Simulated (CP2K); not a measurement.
# C6H10O (SMILES O=C1CCCCC1), step by step

We compute a structure relaxation (GFN2-xTB), then the harmonic vibrations of C6H10O. 

The calculation is run with CP2K 2026.2.

4 further runs of the same task are left out: 3 that didn't finish, 1 set aside as unsound or not needed.

**1. The molecule**

C6H10O: 17 atoms, total charge 0, spin state singlet. As SMILES, `O=C1CCCCC1`. All atoms were displaced at random from a relaxed shape. The run starts from this shape.

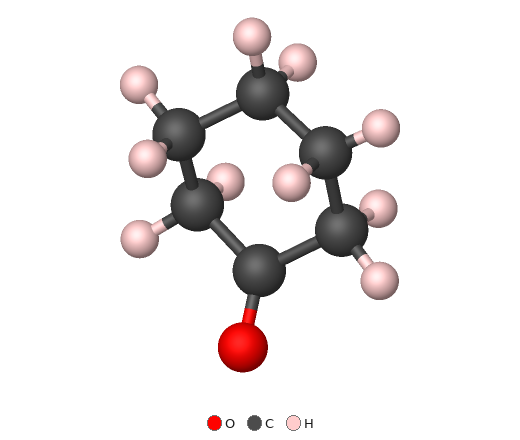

The structure, seen from a chosen angle (oxygen red, carbon dark grey, hydrogen pink).

**2. A geometry optimisation at GFN2-xTB (run 1)**

The input, calc.inp:

```
&GLOBAL
    PROJECT_NAME calc
    RUN_TYPE GEO_OPT
    PRINT_LEVEL LOW
&END GLOBAL

&FORCE_EVAL
    METHOD QUICKSTEP
    &DFT
        CHARGE 0
        MULTIPLICITY 1
        &QS
            METHOD XTB
            EPS_DEFAULT 1.0E-10
            &XTB
                GFN_TYPE TBLITE
                &TBLITE
                    METHOD GFN2
                &END TBLITE
                CHECK_ATOMIC_CHARGES F
            &END XTB
        &END QS
        &POISSON
            PERIODIC NONE
            POISSON_SOLVER ANALYTIC
        &END POISSON
        ! SCF settings
        &SCF
            SCF_GUESS ATOMIC
            EPS_SCF 1.0E-07
            MAX_SCF 150
            ADDED_MOS 8
            &DIAGONALIZATION
                ALGORITHM STANDARD
            &END DIAGONALIZATION
            &MIXING
                METHOD DIRECT_P_MIXING
                ALPHA 0.4
            &END MIXING
        &END SCF
        &PRINT
            &MOMENTS
                PERIODIC F
                REFERENCE COM
                MAX_MOMENT 1
            &END MOMENTS
            &MULLIKEN OFF
            &END MULLIKEN
            &HIRSHFELD OFF
            &END HIRSHFELD
        &END PRINT
    &END DFT
    &SUBSYS
        ! box in angstrom
        &CELL
            ABC [angstrom] 14 13.8 13.8
            PERIODIC NONE
        &END CELL
        &COORD
            O     -0.746327    -2.027567     1.631275
            C     -0.246324    -0.996600     1.162768
            C      1.073716    -0.931750     0.437401
            C      0.933259    -0.454884    -0.991013
            C      0.293103     0.898014    -0.945636
            C     -1.113646     0.903551    -0.381930
            C     -1.039993     0.318142     1.063905
            H      1.536658    -1.922336     0.515606
            H      1.672714    -0.297724     1.025249
            H      1.963384    -0.318798    -1.414106
            H      0.364147    -1.136932    -1.578933
            H      0.187053     1.338259    -2.037384
            H      0.832936     1.693534    -0.434369
            H     -1.612230     1.764929    -0.377723
            H     -1.733872     0.124272    -0.966123
            H     -2.016306     0.155534     1.519275
            H     -0.506015     1.033854     1.740252
        &END COORD
        &TOPOLOGY
            &CENTER_COORDINATES
            &END CENTER_COORDINATES
        &END TOPOLOGY
    &END SUBSYS
&END FORCE_EVAL

! ionic moves
&MOTION
    &GEO_OPT
        OPTIMIZER BFGS
        MAX_ITER 100
        MAX_FORCE 1.0E-04
        RMS_FORCE 6.7E-05
    &END GEO_OPT
    ! extra output
    &PRINT
        &TRAJECTORY
            &EACH
                GEO_OPT 1
            &END EACH
        &END TRAJECTORY
        &FORCES ON
            &EACH
                GEO_OPT 1
            &END EACH
        &END FORCES
        &RESTART OFF
        &END RESTART
        &RESTART_HISTORY OFF
        &END RESTART_HISTORY
    &END PRINT
&END MOTION
```

Started as:

```
OMP_NUM_THREADS=1 cp2k.psmp calc.inp > calc.out
```

What it wrote:

```text
CP2K| version string:                                       CP2K version 2026.2
[...]
 GLOBAL| Method name                                                        CP2K
[...]
 GLOBAL| Run type                                                        GEO_OPT
[...]
                             - Atoms:                                         17
[...]
                             - Spherical basis functions:                     38
[...]
 Number of electrons:                                                         40
[...]
  *** SCF run converged in    15 steps ***
[...]
 ENERGY| Total FORCE_EVAL ( QS ) energy [hartree]            -21.993749687827922
[...]
 OPT| Step number                                                              0
[...]
 OPT| Total energy [hartree]                                      -21.9937496878
[...]
 OPT| Step number                                                             10
[...]
 OPT| Total energy [hartree]                                      -22.0190511574
[...]
 OPT| Step number                                                             11
[...]
 OPT| Total energy [hartree]                                      -22.0190514445
[...]
 ***                    GEOMETRY OPTIMIZATION COMPLETED                      ***
[...]
  *** SCF run converged in     1 steps ***
[...]
  Fermi energy:                                                -0.28006700259978
[...]
 TB_DIPOLE| Moment [Debye]          1.05511199       2.50624042      -1.47831336
 TB_DIPOLE| Derivative [a.u.]       0.00000000       0.00000000       0.00000000
 ENERGY| Total FORCE_EVAL ( QS ) energy [hartree]            -22.019051444514179
[...]
```

Wall time 1.3 s (1 thread of Intel Xeon 6975P-C (Granite Rapids), shared host); peak memory 0.19 GiB.

Step by step:

| step | energy from the first frame kept (eV) | largest force (eV/Å) |
| --- | --- | --- |
| 1 | 0.0000 | 3.1709 |
| 2 | -0.3998 | 0.9859 |
| 3 | -0.4106 | 0.7336 |
| 4 | -0.4441 | 0.1128 |
| 5 | -0.4445 | 0.0647 |
| 6 | -0.4449 | 0.0201 |
| 7 | -0.4450 | 0.0224 |
| 8 | -0.4451 | 0.0194 |
| 9 | -0.4451 | 0.0138 |
| 10 | -0.4451 | 0.0077 |
| 11 | -0.4451 | 0.0050 |
| 12 | -0.4451 | 0.0050 |

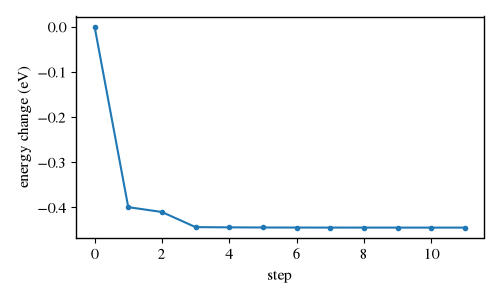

Energy along the run.

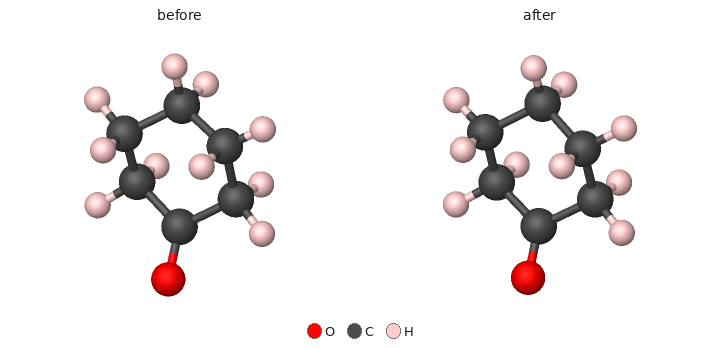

Before and after, at one scale.

After the run. Some bond lengths: O1–C2 1.205 Å, C2–C3 1.511 Å, C3–C4 1.531 Å, C4–C5 1.524 Å, C5–C6 1.524 Å, C2–C7 1.511 Å, C6–C7 1.531 Å, C3–H8 1.091 Å, C3–H9 1.093 Å, C4–H10 1.092 Å, C4–H11 1.092 Å, C5–H12 1.092 Å, C5–H13 1.093 Å, C6–H14 1.092 Å, C6–H15 1.092 Å, C7–H16 1.091 Å. Some angles: O1–C2–C3 123.2°, O1–C2–C7 123.2°, C3–C2–C7 113.6°, C2–C3–C4 110.4°, C3–C4–C5 110.6°, C4–C5–C6 110.1°, C5–C6–C7 110.7°, C2–C7–C6 110.6°, C2–C3–H8 109.4°, C2–C3–H9 108.2°.

**3. The harmonic vibrations at GFN2-xTB (run 2)**

The input, run.inp:

```
&GLOBAL
   PROJECT_NAME run
   RUN_TYPE VIBRATIONAL_ANALYSIS
   PRINT_LEVEL LOW
&END

&VIBRATIONAL_ANALYSIS
   DX 0.01
   INTENSITIES T
   NPROC_REP 1
   &PRINT
      &PROGRAM_RUN_INFO ON
      &END
   &END
&END

&FORCE_EVAL
   METHOD Quickstep
   &DFT
      &QS
         METHOD XTB
         EPS_DEFAULT 1.0E-10
         &XTB
            GFN_TYPE TBLITE
            &TBLITE
               METHOD GFN2
            &END
            CHECK_ATOMIC_CHARGES F
         &END
      &END
      &POISSON
         PERIODIC NONE
         POISSON_SOLVER ANALYTIC
      &END
      # self-consistent field
      &SCF
         SCF_GUESS ATOMIC
         EPS_SCF 1.0E-08
         MAX_SCF 150
         ADDED_MOS 8
         &DIAGONALIZATION
            ALGORITHM STANDARD
         &END
         &MIXING
            METHOD DIRECT_P_MIXING
            ALPHA 0.4
         &END
      &END
      # extra output
      &PRINT
         &MOMENTS
            PERIODIC F
            REFERENCE COM
            MAX_MOMENT 1
         &END
         &MULLIKEN OFF
         &END
         &HIRSHFELD OFF
         &END
      &END
   &END
   &SUBSYS
      # vacuum box
      &CELL
         ABC 14 13.8 13.7
         PERIODIC NONE
      &END
      &COORD
         O      6.297959     5.029433     8.675334
         C      6.742705     6.027799     8.168888
         C      8.102949     6.087857     7.513702
         C      7.982616     6.615079     6.081459
         C      7.288308     7.972001     6.066132
         C      5.900552     7.858498     6.686539
         C      5.991029     7.337963     8.123616
         H      8.555286     5.095062     7.525610
         H      8.732955     6.764118     8.096850
         H      8.977223     6.692854     5.638059
         H      7.405380     5.904393     5.485898
         H      7.205269     8.333083     5.039213
         H      7.883899     8.695236     6.628274
         H      5.403760     8.830679     6.683887
         H      5.292782     7.170987     6.094185
         H      4.996055     7.199132     8.549075
         H      6.533395     8.061658     8.737314
      &END
      &TOPOLOGY
         &CENTER_COORDINATES
         &END
      &END
   &END
&END
```

Started as:

```
OMP_NUM_THREADS=1 cp2k.psmp -i run.inp -o run.out
```

What it wrote:

```text
CP2K| version string:                                       CP2K version 2026.2
[...]
 GLOBAL| Method name                                                        CP2K
[...]
 GLOBAL| Run type                                           VIBRATIONAL_ANALYSIS
[...]
                             - Atoms:                                         17
[...]
                             - Spherical basis functions:                     38
[...]
  Dipole moment [Debye]
    X=    1.05372696 Y=    2.50544797 Z=   -1.48121567     Total=     3.09541756
 VIB| REPLICA Nr.    1- Energy and Forces for particle:   16  coordinate: X + DX
[...]
 VIB|Frequency (cm^-1)  8.4354302024E+01    1.7560280877E+02    2.9967633831E+02
 VIB|IR int (KM/Mole)   2.2131383852E+00    1.0184495089E+00    1.1374206848E-01
[...]
 VIB|Frequency (cm^-1)  2.9784865551E+03    2.9864890792E+03    2.9879865709E+03
 VIB|IR int (KM/Mole)   3.1606547768E+01    3.3884669933E+01    1.1431403641E+02
[...]
 VIB|Frequency (cm^-1)  2.9920058079E+03    3.0017623798E+03    3.0026329580E+03
 VIB|IR int (KM/Mole)   9.6287428182E+01    2.2147359121E+01    6.7591839377E+01
[...]
```

Run time: 4.8 s. Hardware: 1 thread of Intel Xeon 6975P-C (Granite Rapids), shared host; peak memory 0.2 GiB.

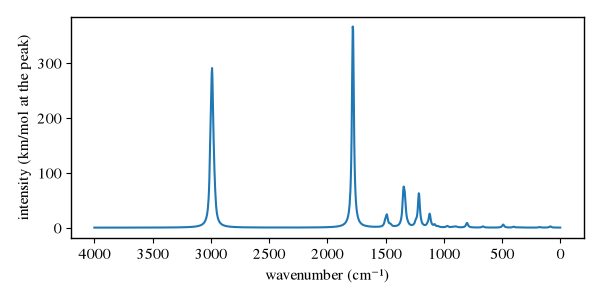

Harmonic infrared spectrum, unscaled, lines broadened by 10 cm⁻¹.

**4. What came out**

| quantity | value |
| --- | --- |
| run 1, GFN2-xTB: total energy at the end | -22.01905 Eh |
| run 1, GFN2-xTB: dipole moment (from atomic charges alone) | 3.10 D |
| run 2, GFN2-xTB: lowest harmonic wavenumber | 84 cm⁻¹ |
| run 2, GFN2-xTB: highest harmonic wavenumber | 3003 cm⁻¹ |
| run 2, GFN2-xTB: zero-point energy | 390.4 kJ/mol |

The dipole (run 1, GFN2-xTB) comes from point charges on the atoms alone, without atomic dipoles, so it is partial. The optimisation (run 1, GFN2-xTB) took 11 steps and changed the energy by -0.688 eV. All 45 modes (run 2, GFN2-xTB) are real, so the shape is a minimum at this level.
